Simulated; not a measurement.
# Run report: CH11BN2OSi, geometry relaxation

System: CH11BN2OSi.
Method: RKS B3LYP-D4/6-31G*.

It belongs to a series of runs on one base structure; here: end point B relaxed. Figures and captions count atoms from 1; the log counts them from 0 in places.

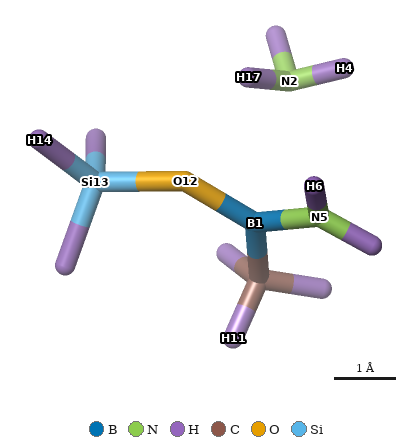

*The structure as given in the input (stick view, seen on its broad side; atoms are numbered from 1 in the order of the input).*

Bond lengths as drawn: B–C 1.58 Å, B–N 1.41 Å, B–O 1.41 Å, C–H 1.10 Å, H–N 1.01 to 1.04 Å, H–Si 1.49 Å and O–Si 1.66 Å.

Input:
```yaml
crystal:
  periodic: [false, false, false]
  atoms:
    - { symbol: B, position_ang: [0.144443, -0.523697, -0.598558] }
    - { symbol: "N", position_ang: [-0.216229, -0.280323, 2.121045] }
    - { symbol: H, position_ang: [-0.656025, -0.531311, 3.009851] }
    - { symbol: H, position_ang: [0.490156, 0.425244, 2.331792] }
    - { symbol: "N", position_ang: [1.325236, 0.248737, -0.643445] }
    - { symbol: H, position_ang: [2.237542, -0.158636, -0.492669] }
    - { symbol: H, position_ang: [1.340711, 1.223127, -0.902698] }
    - { symbol: C, position_ang: [-1.261989, 0.072346, -1.014903] }
    - { symbol: H, position_ang: [-2.082027, -0.351716, -0.418334] }
    - { symbol: H, position_ang: [-1.298597, 1.164097, -0.882845] }
    - { symbol: H, position_ang: [-1.482054, -0.13731, -2.076238] }
    - { symbol: O, position_ang: [0.327649, -1.879672, -0.276515] }
    - { symbol: Si, position_ang: [-0.777879, -3.113221, -0.289722] }
    - { symbol: H, position_ang: [-0.023178, -4.379746, -0.105636] }
    - { symbol: H, position_ang: [-1.759005, -2.985286, 0.826057] }
    - { symbol: H, position_ang: [-1.524471, -3.182733, -1.576828] }
    - { symbol: H, position_ang: [0.310816, -1.116499, 1.802246] }
basis:
  gaussian: { orbitals: "6-31G*" }
hamiltonian:
  xc: b3lyp
  dispersion: d4
relax:
  f_tol: 0.03
  max_steps: 50
```

Machine: 4 threads of Arm Neoverse V2, 24 GiB of memory available, shared host.

Launch command:
```bash
dft run input.yaml --threads 4 --pin off --max-ram 5120MiB --backend cpu --events-out ev --progress --plain --runs-dir out
```

Log:
```
The last accepted step is kept in [file] (removed where the run ends without a failure and the disk answers)
Engine: dft, aarch64-unknown-linux-gnu
Functional definition: B3LYP
  parameter a0 = 0.2
  parameter ax = 0.72
  parameter ac = 0.81
  exchange = (1 - a0 - ax)*slater_x + ax*b88_x + a0*exact_x
  correlation = (1 - ac)*vwn_rpa_c + ac*lyp_c
1335 factors; integrals over basis functions are off by at most 6.6e-4 eV
mean field evaluation 1: about -14785.8997 eV, gradient 8.8e1 eV
mean field evaluation 2: about -14770.5963 eV, gradient 1.2e2 eV
mean field evaluation 4: about -14800.8944 eV, gradient 6.0e0 eV
mean field evaluation 8: about -14800.9789 eV, gradient 3.7e-1 eV
mean field evaluation 16: about -14800.9792 eV, gradient 8.8e-6 eV
mean field -14800.97921589 eV, -543.9259537200 hartree, gradient 8.8e-6 eV, S^2 0.000000; 0 other end points of the search recorded, 0 dependent functions left out
the calculation of the forces begins
reference -14800.97948791 eV, -543.9259637163 hartree; 29, 29 occupied and 87, 87 virtual orbitals, 1335 factors
relax step   1: F+E_penalty+E_count = -14801.54332153 eV  Δ(F+E_penalty+E_count) = +0.000e0 eV  max|allowed force component| = 6.831e-1 eV/Å  Δτ_max = 0.0000 Å  (27 SCF iters, accepted)
these checks for a lower state are left out or cut short: starts, cluster_reference, orbital_swaps, neighbouring_geometries, increment
1335 factors; integrals over basis functions are off by at most 6.6e-4 eV
mean field -14801.03491560 eV, -543.9280006465 hartree, gradient 8.1e-6 eV, S^2 0.000000; 0 other end points of the search recorded, 0 dependent functions left out
[... from here on the field's lines of each further geometry are left out, up to the last ...]
relax step   2: F+E_penalty+E_count = -14801.58182300 eV  Δ(F+E_penalty+E_count) = -3.850e-2 eV  max|allowed force component| = 2.658e-1 eV/Å  Δτ_max = 0.1925 Å  (28 SCF iters, accepted)
relax step   3: F+E_penalty+E_count = -14801.58098908 eV  Δ(F+E_penalty+E_count) = +8.339e-4 eV  max|allowed force component| = 4.797e-1 eV/Å  Δτ_max = 0.1725 Å  (27 SCF iters, rejected (line search))
relax step   4: F+E_penalty+E_count = -14801.59008314 eV  Δ(F+E_penalty+E_count) = -8.260e-3 eV  max|allowed force component| = 1.120e-1 eV/Å  Δτ_max = 0.0862 Å  (29 SCF iters, accepted)
relax step   5: F+E_penalty+E_count = -14801.59546741 eV  Δ(F+E_penalty+E_count) = -5.384e-3 eV  max|allowed force component| = 2.875e-1 eV/Å  Δτ_max = 0.0975 Å  (27 SCF iters, accepted)
relax step   6: F+E_penalty+E_count = -14801.59856661 eV  Δ(F+E_penalty+E_count) = -3.099e-3 eV  max|allowed force component| = 4.050e-1 eV/Å  Δτ_max = 0.1000 Å  (28 SCF iters, accepted)
relax step   7: F+E_penalty+E_count = -14801.60343565 eV  Δ(F+E_penalty+E_count) = -4.869e-3 eV  max|allowed force component| = 2.857e-1 eV/Å  Δτ_max = 0.2000 Å  (28 SCF iters, accepted)
relax step   8: F+E_penalty+E_count = -14801.60849672 eV  Δ(F+E_penalty+E_count) = -5.061e-3 eV  max|allowed force component| = 1.257e-1 eV/Å  Δτ_max = 0.0927 Å  (26 SCF iters, accepted)
relax step   9: F+E_penalty+E_count = -14801.60948941 eV  Δ(F+E_penalty+E_count) = -9.927e-4 eV  max|allowed force component| = 4.465e-1 eV/Å  Δτ_max = 0.1593 Å  (28 SCF iters, accepted)
relax step  10: F+E_penalty+E_count = -14801.61759021 eV  Δ(F+E_penalty+E_count) = -8.101e-3 eV  max|allowed force component| = 1.874e-1 eV/Å  Δτ_max = 0.0862 Å  (28 SCF iters, accepted)
relax step  11: F+E_penalty+E_count = -14801.61915014 eV  Δ(F+E_penalty+E_count) = -1.560e-3 eV  max|allowed force component| = 2.645e-1 eV/Å  Δτ_max = 0.1999 Å  (26 SCF iters, accepted)
relax step  12: F+E_penalty+E_count = -14801.53879422 eV  Δ(F+E_penalty+E_count) = +8.036e-2 eV  max|allowed force component| = 8.895e-1 eV/Å  Δτ_max = 0.1622 Å  (28 SCF iters, rejected (line search))
relax step  13: F+E_penalty+E_count = -14801.62442464 eV  Δ(F+E_penalty+E_count) = -5.274e-3 eV  max|allowed force component| = 9.556e-2 eV/Å  Δτ_max = 0.0810 Å  (29 SCF iters, accepted)
relax step  14: F+E_penalty+E_count = -14801.62535292 eV  Δ(F+E_penalty+E_count) = -9.283e-4 eV  max|allowed force component| = 4.021e-2 eV/Å  Δτ_max = 0.0436 Å  (29 SCF iters, accepted)
relax step  15: F+E_penalty+E_count = -14801.62581083 eV  Δ(F+E_penalty+E_count) = -4.579e-4 eV  max|allowed force component| = 1.088e-1 eV/Å  Δτ_max = 0.0619 Å  (29 SCF iters, accepted)
relax step  16: F+E_penalty+E_count = -14801.62624130 eV  Δ(F+E_penalty+E_count) = -4.305e-4 eV  max|allowed force component| = 3.774e-2 eV/Å  Δτ_max = 0.0197 Å  (29 SCF iters, accepted)
the calculation of the forces begins
reference -14801.08644003 eV, -543.9298941342 hartree; 29, 29 occupied and 87, 87 virtual orbitals, 1335 factors
relax step  17: F+E_penalty+E_count = -14801.62636286 eV  Δ(F+E_penalty+E_count) = -1.216e-4 eV  max|allowed force component| = 2.501e-2 eV/Å  Δτ_max = 0.0182 Å  (29 SCF iters, accepted)
1335 factors; integrals over basis functions are off by at most 6.7e-4 eV
mean field evaluation 128: about -14801.0667 eV, gradient 9.5e-2 eV
```

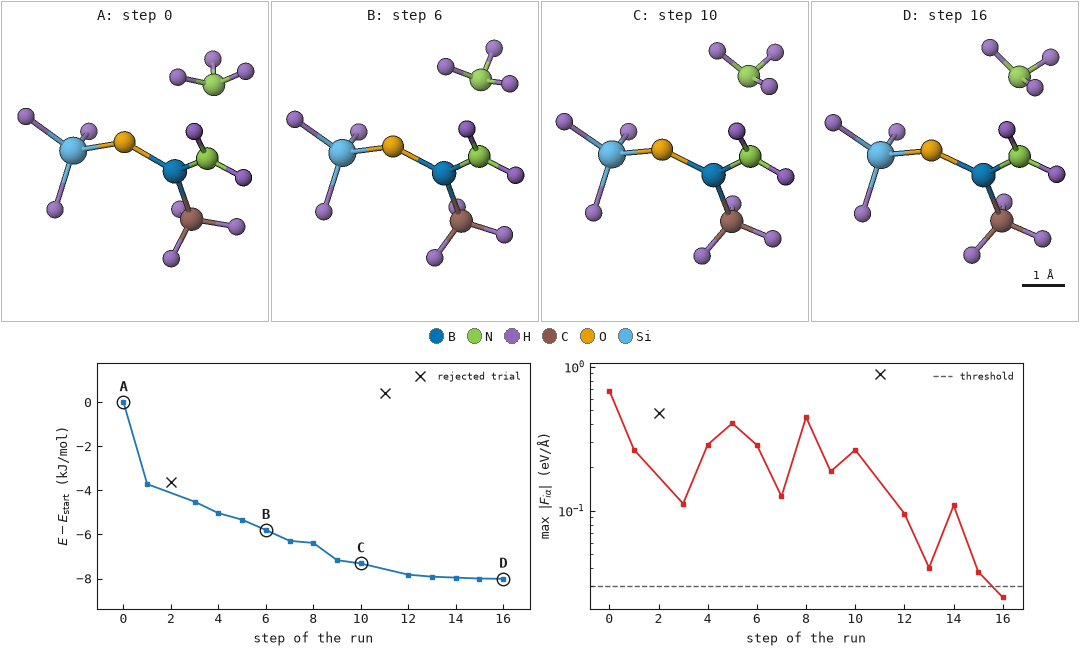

*Frames of the relaxation (ball-and-stick view, seen at a tilt) above the curves, on which the letters mark them (the first geometry is step 0 here and step 1 in the log).*

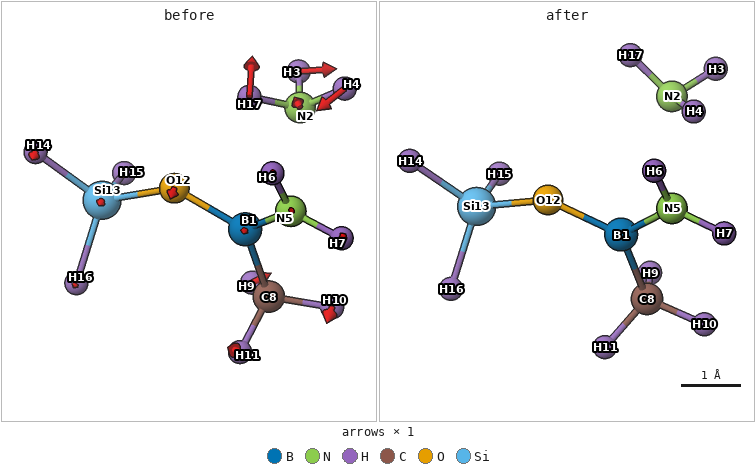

*Before (left) and after (right) the relaxation, at one scale (ball-and-stick view, seen at a tilt). The red arrows give the displacements, at true length.*

Over 16 geometry steps the energy falls by 8.01 kJ/mol. The largest force component goes from 0.68 to 0.025 eV/Å. The line search rejected the trial steps at points 2, 11 (counted from 0) and went back. The atom that moves furthest after the best rigid fit is H17 (0.89 Å). By element the largest moves are H 0.89 Å, N 0.28 Å, O 0.25 Å, Si 0.15 Å, B 0.11 Å, C 0.05 Å. Distances before and after: N2–H17 1.039 → 1.019 Å, B1–O12 1.406 → 1.387 Å, C8–H10 1.100 → 1.096 Å. Among the angles that change: B1–C8–H9 112.0° → 109.3°. (Atoms are counted from 1 in the order of the input.)

```
mean field -14801.08616678 eV, -543.9298840926 hartree, gradient 7.3e-6 eV, S^2 0.000000; 1 other end points of the search recorded, 0 dependent functions left out
the calculation of the forces begins
reference -14801.08644003 eV, -543.9298941342 hartree; 29, 29 occupied and 87, 87 virtual orbitals, 1335 factors
Total energy: -14801.62663611 eV, -543.9497459741 hartree
Atom 0 at     0.154740    -0.525797    -0.711524 Å, force     0.001368    -0.010811    -0.025010 eV/Å
Atom 1 at    -0.281179    -0.456386     2.336850 Å, force     0.010589     0.007901    -0.010991 eV/Å
Atom 2 at    -0.473836     0.099123     3.169407 Å, force     0.001118    -0.000270    -0.006465 eV/Å
Atom 3 at     0.424969     0.048760     1.801696 Å, force    -0.007842    -0.003231     0.014790 eV/Å
Atom 4 at     1.305084     0.284760    -0.561200 Å, force     0.010509     0.010483     0.007928 eV/Å
Atom 5 at     2.223760    -0.114544    -0.422799 Å, force    -0.010261     0.003250     0.002238 eV/Å
Atom 6 at     1.309428     1.272634    -0.767019 Å, force    -0.000605    -0.016914     0.003186 eV/Å
Atom 7 at    -1.259864     0.095714    -1.051880 Å, force     0.000741    -0.000557     0.005514 eV/Å
Atom 8 at    -1.936750    -0.057011    -0.201595 Å, force    -0.001941     0.001268     0.001116 eV/Å
Atom 9 at    -1.224724     1.172594    -1.254109 Å, force     0.000138     0.000488    -0.001122 eV/Å
Atom 10 at    -1.719683    -0.388855    -1.923259 Å, force     0.000456    -0.001494     0.003998 eV/Å
Atom 11 at     0.344089    -1.887934    -0.532448 Å, force    -0.007622     0.014538     0.002149 eV/Å
Atom 12 at    -0.748891    -3.131187    -0.448575 Å, force    -0.000447    -0.006615     0.002843 eV/Å
Atom 13 at     0.034265    -4.389232    -0.338762 Å, force     0.001348     0.001842    -0.002068 eV/Å
Atom 14 at    -1.641159    -3.016049     0.733661 Å, force     0.001682     0.001748     0.000074 eV/Å
Atom 15 at    -1.589129    -3.205082    -1.676982 Å, force     0.001044     0.000654    -0.000576 eV/Å
Atom 16 at     0.173981    -1.308106     2.661139 Å, force    -0.000276    -0.002280     0.002397 eV/Å
Dipole moment:     0.368808     0.314451     0.193675 e Å
```

Trajectory as extended XYZ (Å, eV, eV/Å), 6 of the 17 frames kept, from step=1 to step=17:
```
17
Properties=species:S:1:pos:R:3:forces:R:3 step=1 energy=-14801.54332
B     0.1444   -0.5237   -0.5986    0.0577  -0.1540  -0.1143
N    -0.2162   -0.2803    2.1210    0.3878  -0.6186  -0.0193
H    -0.6560   -0.5313    3.0099    0.0684   0.0365  -0.1069
H     0.4902    0.4252    2.3318   -0.0558  -0.0497  -0.0058
N     1.3252    0.2487   -0.6434   -0.0323  -0.0486   0.0189
H     2.2375   -0.1586   -0.4927   -0.0027   0.0148   0.0038
H     1.3407    1.2231   -0.9027   -0.0118  -0.0098   0.0142
C    -1.2620    0.0723   -1.0149   -0.0857   0.0561  -0.0473
H    -2.0820   -0.3517   -0.4183    0.0933   0.0627  -0.0613
H    -1.2986    1.1641   -0.8828   -0.0060  -0.1418  -0.0354
H    -1.4821   -0.1373   -2.0762    0.0227   0.0210   0.1438
O     0.3276   -1.8797   -0.2765   -0.0347   0.1557  -0.1771
Si   -0.7779   -3.1132   -0.2897   -0.0169  -0.0140   0.0169
H    -0.0232   -4.3797   -0.1056   -0.0011   0.0014  -0.0032
H    -1.7590   -2.9853    0.8261    0.0187  -0.0001  -0.0283
H    -1.5245   -3.1827   -1.5768    0.0040   0.0052   0.0194
H     0.3108   -1.1165    1.8022   -0.4057   0.6831   0.3819
17
Properties=species:S:1:pos:R:3:forces:R:3 step=4 energy=-14801.59008
B     0.1576   -0.5369   -0.6818    0.0256  -0.0052   0.1084
N    -0.2432   -0.3219    2.2532    0.0839  -0.0014   0.1120
H    -0.6126   -0.4935    3.1904    0.0336   0.0205  -0.0839
H     0.4252    0.4454    2.3426   -0.0823  -0.0938  -0.0351
N     1.3283    0.2495   -0.6799   -0.0034   0.0157  -0.0051
H     2.2429   -0.1502   -0.5239    0.0089   0.0046   0.0035
H     1.3358    1.2288   -0.9200    0.0010  -0.0040   0.0018
C    -1.2546    0.0697   -1.0597   -0.0145   0.0065  -0.0509
H    -2.0479   -0.3139   -0.4071    0.0278   0.0107  -0.0066
H    -1.2732    1.1634   -0.9780    0.0054  -0.0247  -0.0236
H    -1.5275   -0.1852   -2.0948   -0.0125   0.0020   0.0399
O     0.3397   -1.8860   -0.3747   -0.0353  -0.0008  -0.0637
Si   -0.7765   -3.1090   -0.3262    0.0044  -0.0156  -0.0580
H    -0.0265   -4.3787   -0.1438   -0.0013   0.0033   0.0072
H    -1.7316   -2.9545    0.8034    0.0040   0.0059   0.0229
H    -1.5533   -3.1922   -1.5942   -0.0070  -0.0108   0.0066
H     0.3125   -1.1415    2.0071   -0.0384   0.0872   0.0245
17
Properties=species:S:1:pos:R:3:forces:R:3 step=7 energy=-14801.60344
B     0.1477   -0.5276   -0.6567    0.0127   0.0119  -0.0721
N    -0.2618   -0.3881    2.2534    0.2857   0.1043   0.0436
H    -0.4372   -0.3293    3.2613    0.0841  -0.0550  -0.2257
H     0.3899    0.3693    2.0178   -0.2286  -0.2275   0.0972
N     1.3060    0.2766   -0.5673    0.0083  -0.0066   0.0176
H     2.2217   -0.1182   -0.4028    0.0012  -0.0026   0.0064
H     1.3144    1.2550   -0.8117   -0.0062   0.0007  -0.0010
C    -1.2544    0.0805   -1.0707   -0.0070   0.0216  -0.0003
H    -2.0240   -0.1946   -0.3384    0.0175   0.0217  -0.0205
H    -1.2423    1.1768   -1.1362   -0.0020  -0.0735   0.0013
H    -1.5812   -0.3014   -2.0491    0.0017   0.0007   0.0392
O     0.3296   -1.8841   -0.4013   -0.0358   0.0180  -0.0173
Si   -0.7793   -3.1158   -0.3537    0.0052  -0.0403  -0.0287
H    -0.0179   -4.3824   -0.1932    0.0041   0.0164  -0.0012
H    -1.7176   -2.9790    0.7911    0.0000   0.0113   0.0050
H    -1.5687   -3.1978   -1.6144    0.0004   0.0113   0.0076
H     0.2702   -1.2466    2.0844   -0.1413   0.1876   0.1490
17
Properties=species:S:1:pos:R:3:forces:R:3 step=11 energy=-14801.61915
B     0.1620   -0.5242   -0.7142   -0.0998   0.2645   0.0645
N    -0.2874   -0.4721    2.3509    0.0026  -0.0241   0.0116
H    -0.4864   -0.0562    3.2609    0.0212  -0.0163  -0.0440
H     0.3807    0.1390    1.8833    0.0047   0.0171  -0.0146
N     1.3032    0.3006   -0.5558    0.1075  -0.0609  -0.1058
H     2.2261   -0.1059   -0.4611   -0.0433   0.0443   0.0402
H     1.3127    1.2684   -0.8466   -0.0171  -0.0546   0.0521
C    -1.2510    0.0949   -1.0757    0.0451  -0.0363  -0.0072
H    -1.9530   -0.0767   -0.2498    0.0074   0.0013   0.0027
H    -1.2161    1.1753   -1.2587   -0.0048  -0.0053  -0.0006
H    -1.6787   -0.3782   -1.9688   -0.0344  -0.0018  -0.0162
O     0.3467   -1.8778   -0.5054    0.0594  -0.1009   0.0254
Si   -0.7556   -3.1109   -0.4107   -0.0461  -0.0789  -0.0431
H     0.0155   -4.3754   -0.2859    0.0065   0.0141   0.0077
H    -1.6580   -2.9803    0.7618    0.0156   0.0139   0.0068
H    -1.5856   -3.1901   -1.6457   -0.0030  -0.0004   0.0035
H     0.2198   -1.3370    2.5341   -0.0215   0.0243   0.0169
17
Properties=species:S:1:pos:R:3:forces:R:3 step=14 energy=-14801.62535
B     0.1597   -0.5279   -0.7125    0.0233   0.0402   0.0193
N    -0.2872   -0.4544    2.3309    0.0207  -0.0192   0.0266
H    -0.5039    0.0291    3.2024    0.0142  -0.0086  -0.0357
H     0.3981    0.1165    1.8365   -0.0071  -0.0097   0.0086
N     1.3125    0.2821   -0.5712   -0.0255   0.0018  -0.0115
H     2.2312   -0.1187   -0.4385   -0.0028   0.0014   0.0063
H     1.3182    1.2663   -0.7940    0.0028  -0.0149   0.0084
C    -1.2554    0.0940   -1.0503   -0.0085  -0.0025  -0.0117
H    -1.9369   -0.0719   -0.2060    0.0071   0.0014  -0.0064
H    -1.2229    1.1738   -1.2381    0.0012  -0.0060  -0.0033
H    -1.7080   -0.3808   -1.9313   -0.0013   0.0059   0.0129
O     0.3464   -1.8882   -0.5229   -0.0035  -0.0218  -0.0035
Si   -0.7520   -3.1267   -0.4373    0.0038  -0.0059   0.0007
H     0.0252   -4.3882   -0.3212   -0.0001   0.0057  -0.0005
H    -1.6466   -3.0027    0.7422    0.0005  -0.0022  -0.0013
H    -1.5881   -3.2007   -1.6684   -0.0028  -0.0017   0.0002
H     0.2048   -1.3083    2.5927   -0.0220   0.0359  -0.0091
17
Properties=species:S:1:pos:R:3:forces:R:3 step=17 energy=-14801.62636
B     0.1547   -0.5258   -0.7115    0.0014  -0.0108  -0.0250
N    -0.2812   -0.4564    2.3369    0.0106   0.0079  -0.0110
H    -0.4738    0.0991    3.1694    0.0011  -0.0003  -0.0065
H     0.4250    0.0488    1.8017   -0.0078  -0.0032   0.0148
N     1.3051    0.2848   -0.5612    0.0105   0.0105   0.0079
H     2.2238   -0.1145   -0.4228   -0.0103   0.0032   0.0022
H     1.3094    1.2726   -0.7670   -0.0006  -0.0169   0.0032
C    -1.2599    0.0957   -1.0519    0.0007  -0.0006   0.0055
H    -1.9367   -0.0570   -0.2016   -0.0019   0.0013   0.0011
H    -1.2247    1.1726   -1.2541    0.0001   0.0005  -0.0011
H    -1.7197   -0.3889   -1.9233    0.0005  -0.0015   0.0040
O     0.3441   -1.8879   -0.5324   -0.0076   0.0145   0.0021
Si   -0.7489   -3.1312   -0.4486   -0.0004  -0.0066   0.0028
H     0.0343   -4.3892   -0.3388    0.0013   0.0018  -0.0021
H    -1.6412   -3.0160    0.7337    0.0017   0.0017   0.0001
H    -1.5891   -3.2051   -1.6770    0.0010   0.0007  -0.0006
H     0.1740   -1.3081    2.6611   -0.0003  -0.0023   0.0024
```

Key numbers:

- outcome: converged
- total energy: −14801.6266 eV
- mean-field energy: −14801.0864 eV
- largest force (length of the vector) at the end: 0.027 eV/Å
- wall time: 47 s (CPU time 2.9 min)
- peak memory: 0.3 GiB
